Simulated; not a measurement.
The U¹⁰⁺ ion; electrons: [Xe] 4f14 5d10 6s2 6p2 (open shells shared over both j by 2j + 1). Method: Dirac Kohn-Sham, PBE, spin-unpolarised, spherical densities, finite nucleus; computed with the in-house radial solver.

```
Z 92
configuration [Hg] 6p2
relativity Dirac
functional pbe,pbe
spin unpolarised
j_filling average
nucleus finite rms 5.8571 fm
c 137.035999084
```

Wanted: the electron density ρ(r) on a logarithmic scale.

The density falls from 2.7×10⁶ electrons/bohr³ at the inner end (r = 0.00055 bohr) to 0.001 at r = 2.76 bohr, a common measure of the size of an atom or ion. The steps in the slope mark the shells; the radial density has its minima at 0.018, 0.074 and 0.21 bohr.

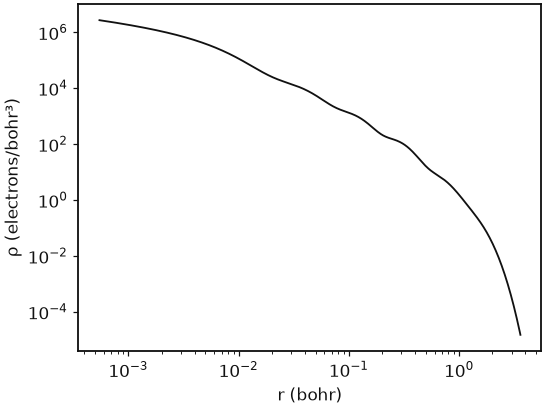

Timing: the run behind this needed 0.18 s on one thread (processor not recorded).
